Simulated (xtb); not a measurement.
**C2H10BN (SMILES CC[BH2-][NH3+]) at 3 levels**

We compute a comparison of 3 runs (GFN2-xTB, GFN0-xTB, GFN1-xTB) of C2H10BN. 

Program for the calculation: xtb 6.7.1.

7 further runs of the same task are left out: 7 set aside as unsound or not needed.

## 1. The system as given

C2H10BN has 14 atoms, charge 0, and is taken as a singlet. As SMILES, `CC[BH2-][NH3+]`. The C1–H7 distance was set to 1.631 Å, away from the relaxed value. At this shape a bond of the SMILES string is far longer than usual.

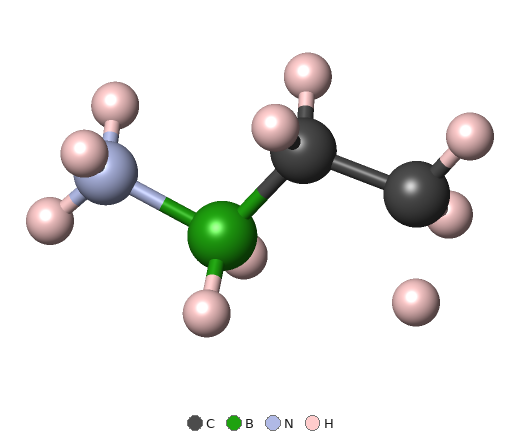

Viewed from a chosen angle; carbon dark grey, boron green, nitrogen light blue, hydrogen pink.

## 2. Energy and gradient at GFN2-xTB (run 1)

File .CHRG:

```
0
```

File .UHF:

```
0
```

File input.xyz:

```xyz
14

C     -1.18888500     1.58765100     0.03406300
C     -0.63710500     0.36033100     0.75649300
B     -0.12518500    -0.79523900    -0.26990700
N      0.42231500    -2.01674900     0.71185300
H     -2.03080500     1.30489100    -0.59401700
H     -1.52369500     2.35371100     0.73463300
H     -0.04149000     2.23467000    -0.92856000
H     -1.42400500    -0.02004900     1.41932300
H      0.17693500     0.69461100     1.41141300
H      0.81842500    -0.47157900    -0.92120700
H     -1.00114500    -1.28206900    -0.91528700
H     -0.34887500    -2.32342900     1.29376300
H      1.16605500    -1.64597900     1.29216300
H      0.76528500    -2.78458900     0.14674300
```

Run with:

```console
$ xtb input.xyz --gfn 2 --json --grad | tee out.txt
```

What it wrote:

```text
* xtb version 6.7.1
[...]
          :  # basis functions                  26          :
[...]
          :  # electrons                        26          :
[...]
          :  Hamiltonian                  GFN2-xTB          :
[...]
          :  net charge                          0          :
          :  unpaired electrons                  0          :
[...]
   *** convergence criteria satisfied after 12 iterations ***
[...]
         ::                     SUMMARY                     ::
         :::::::::::::::::::::::::::::::::::::::::::::::::::::
         :: total energy             -13.453631596980 Eh    ::
         :: gradient norm              0.097395375513 Eh/a0 ::
         :: HOMO-LUMO gap              5.046421721251 eV    ::
         ::.................................................::
         :: SCC energy               -13.619496195359 Eh    ::
         :: -> isotropic ES            0.048364030536 Eh    ::
         :: -> anisotropic ES          0.014141554058 Eh    ::
         :: -> anisotropic XC          0.009198358663 Eh    ::
         :: -> dispersion             -0.007432116622 Eh    ::
         :: repulsion energy           0.165864598379 Eh    ::
         :: add. restraining           0.000000000000 Eh    ::
         :: total charge               0.000000000000 e     ::
         :::::::::::::::::::::::::::::::::::::::::::::::::::::
[...]
        13        2.0000           -0.3542690              -9.6402 (HOMO)
        14                         -0.1688164              -4.5937 (LUMO)
[...]
     #   Z          covCN         q      C6AA      α(0)
     1   6 C        2.884    -0.037    28.909     8.815
     2   6 C        3.713    -0.134    23.220     6.885
     3   5 B        3.555     0.161    19.099     7.218
     4   7 N        3.382    -0.244    26.337     7.622
     5   1 H        0.925     0.029     2.596     2.519
     6   1 H        0.924     0.021     2.715     2.577
     7   1 H        0.059    -0.095    13.369     6.684
     8   1 H        0.924    -0.005     3.147     2.774
     9   1 H        0.924    -0.009     3.224     2.808
    10   1 H        0.931    -0.152     7.763     4.357
    11   1 H        0.930    -0.157     8.048     4.436
    12   1 H        0.860     0.207     1.073     1.622
    13   1 H        0.860     0.208     1.067     1.618
    14   1 H        0.860     0.206     1.078     1.627
[...]
molecular dipole:
                 x           y           z       tot (Debye)
 q only:        0.537      -1.880       1.125
   full:        0.606      -2.037       1.560       6.702
molecular quadrupole (traceless):
[...]
          | TOTAL ENERGY              -13.453631596980 Eh   |
          | GRADIENT NORM               0.097395375513 Eh/α |
          | HOMO-LUMO GAP               5.046421721251 eV   |
           -------------------------------------------------
[...]
```

Standard error:

```text
normal termination of xtb
```

Run time: 0.03 s. Hardware: 1 thread of Intel Xeon 6975P-C (Granite Rapids), shared host.

## 3. Energy and forces at GFN0-xTB (run 2)

File detailed.inp:

```
$chrg 0
$spin 0
$end
```

File input.xyz:

```xyz
14
start
C     -1.188885     1.587651     0.034063
C     -0.637105     0.360331     0.756493
B     -0.125185    -0.795239    -0.269907
N      0.422315    -2.016749     0.711853
H     -2.030805     1.304891    -0.594017
H     -1.523695     2.353711     0.734633
H     -0.041490     2.234670    -0.928560
H     -1.424005    -0.020049     1.419323
H      0.176935     0.694611     1.411413
H      0.818425    -0.471579    -0.921207
H     -1.001145    -1.282069    -0.915287
H     -0.348875    -2.323429     1.293763
H      1.166055    -1.645979     1.292163
H      0.765285    -2.784589     0.146743
```

Run with:

```console
$ xtb input.xyz -I detailed.inp --gfn 0 --grad | tee out.txt
```

What it wrote (excerpt; [...] marks lines left out):

```text
* xtb version 6.7.1
[...]
          :  # basis functions                  36          :
[...]
          :  # electrons                        26          :
[...]
 Zeroth order Hamiltonian       ...        0 min,  0.000 sec (  9.560%)
[...]
         ::                     SUMMARY                     ::
         :::::::::::::::::::::::::::::::::::::::::::::::::::::
         :: total energy             -14.014242492295 Eh    ::
         :: gradient norm              0.105868188959 Eh/a0 ::
         :: HOMO-LUMO gap              4.876274868352 eV    ::
         ::.................................................::
         :: H0 energy                -14.097115448306 Eh    ::
         :: repulsion energy           0.186484844126 Eh    ::
         :: electrostat energy        -0.075004251196 Eh    ::
         :: -> Gsolv                   0.000000000000 Eh    ::
         ::    -> Gsasa                0.000000000000 Eh    ::
         ::    -> Gshift               0.000000000000 Eh    ::
         :: dispersion energy         -0.003209541647 Eh    ::
         :: short-range corr.         -0.025398095271 Eh    ::
         :: add. restraining           0.000000000000 Eh    ::
         :: total charge               0.000000000000 e     ::
         :::::::::::::::::::::::::::::::::::::::::::::::::::::
[...]
        13        2.0000           -0.4440340             -12.0828 (HOMO)
        14                         -0.2648342              -7.2065 (LUMO)
[...]
          | TOTAL ENERGY              -14.014242492295 Eh   |
          | GRADIENT NORM               0.105868188959 Eh/α |
          | HOMO-LUMO GAP               4.876274868352 eV   |
           -------------------------------------------------
[...]
```

Standard error:

```text
normal termination of xtb
```

It took 0.03 s on 1 thread of Intel Xeon 6975P-C (Granite Rapids), shared host.

## 4. Energy and forces at GFN1-xTB (run 3)

File mol.coord:

```
$coord
     -2.246667043676      3.000225571488      0.064369740983  c
     -1.203953962630      0.680926904213      1.429564585197  c
     -0.236565364911     -1.502783913621     -0.510050309119  b
      0.798059688321     -3.811103272113      1.345207210993  n
     -3.837665262521      2.465886612489     -1.122529443372  h
     -2.879366247462      4.447869166519      1.388255172112  h
     -0.078404736911      4.222914278917     -1.754724090283  h
     -2.690979450098     -0.037887119073      2.682131752382  h
      0.334358691861      1.312624553152      2.667184018736  h
      1.546599103547     -0.891155156125     -1.740828934088  h
     -1.891889861038     -2.422759282873     -1.729641755430  h
     -0.659278201729     -4.390644480013      2.444857740174  h
      2.203524596251     -3.110449516885      2.441834178375  h
      1.446179057284     -5.262110579646      0.277304080706  h
$end
```

Run with:

```console
$ xtb mol.coord --grad --gfn 1 -c 0 -u 0 > xtb.out
```

What it wrote:

```text
* xtb version 6.7.1
[...]
          :  # basis functions                  36          :
[...]
          :  # electrons                        26          :
[...]
          :  Hamiltonian                  GFN1-xTB          :
[...]
          :  net charge                          0          :
          :  unpaired electrons                  0          :
[...]
   *** convergence criteria satisfied after 9 iterations ***
[...]
         ::                     SUMMARY                     ::
         :::::::::::::::::::::::::::::::::::::::::::::::::::::
         :: total energy             -14.168971993710 Eh    ::
         :: gradient norm              0.114718057429 Eh/a0 ::
         :: HOMO-LUMO gap              5.840057656374 eV    ::
         ::.................................................::
         :: SCC energy               -14.334170192726 Eh    ::
         :: -> electrostatic           0.023643711009 Eh    ::
         :: repulsion energy           0.169441277617 Eh    ::
         :: dispersion energy         -0.004243078601 Eh    ::
         :: halogen bond corr.         0.000000000000 Eh    ::
         :: add. restraining           0.000000000000 Eh    ::
         :: total charge              -0.000000000000 e     ::
         :::::::::::::::::::::::::::::::::::::::::::::::::::::
[...]
        13        2.0000           -0.4060493             -11.0492 (HOMO)
        14                         -0.1914311              -5.2091 (LUMO)
[...]
     #   Z sym  total        # sym  WBO       # sym  WBO       # sym  WBO
 ---------------------------------------------------------------------------
     1   6 c    3.990 --     2 c    1.027     5 h    0.995     6 h    0.995
                             7 h    0.948
     2   6 c    3.962 --     1 c    1.027     9 h    0.978     3 b    0.967
                             8 h    0.964
     3   5 b    3.538 --     2 c    0.967    10 h    0.954    11 h    0.953
                             4 n    0.619
     4   7 n    3.430 --    12 h    0.936    13 h    0.935    14 h    0.935
                             3 b    0.619
     5   1 h    1.018 --     1 c    0.995
     6   1 h    1.019 --     1 c    0.995
     7   1 h    0.997 --     1 c    0.948
     8   1 h    1.007 --     2 c    0.964
     9   1 h    1.012 --     2 c    0.978
[...]
          | TOTAL ENERGY              -14.168971993710 Eh   |
          | GRADIENT NORM               0.114718057429 Eh/α |
          | HOMO-LUMO GAP               5.840057656374 eV   |
           -------------------------------------------------
[...]
```

Standard error:

```text
normal termination of xtb
```

Wall time 0.03 s (1 thread of Intel Xeon 6975P-C (Granite Rapids), shared host).

## 5. Overview of the runs

| run | level | energy (Eh) | dipole moment (D) | HOMO energy (eV) | LUMO energy (eV) | wall time |
| --- | --- | --- | --- | --- | --- | --- |
| 1 | GFN2-xTB | -13.453632 | 6.70 | -9.64 | -4.59 | 0.03 s |
| 2 | GFN0-xTB | -14.014242 | 7.65 | -12.08 | -7.21 | 0.03 s |
| 3 | GFN1-xTB | -14.168972 | 6.45 | -11.05 | -5.21 | 0.03 s |

## 6. What came out

| quantity | value |
| --- | --- |
| run 3: total energy | -14.16897 Eh |
| run 3: dipole moment | 6.45 D |
| run 3: HOMO energy | -11.05 eV |
| run 3: LUMO energy | -5.21 eV |
| run 3: HOMO–LUMO gap | 5.84 eV |
| run 3: dispersion energy | -11.14 kJ/mol |
| run 3: largest force on an atom | 4.687 eV/Å |

In words: The dipole moment (its size) runs from 6.45 D (GFN1-xTB) to 7.65 D (GFN0-xTB). The HOMO–LUMO gap runs from 4.88 eV (GFN0-xTB) to 5.84 eV (GFN1-xTB). Force-field and semi-empirical energies have zeros of their own, so their totals don't compare. All runs together took 0.09 s, the longest 0.03 s.
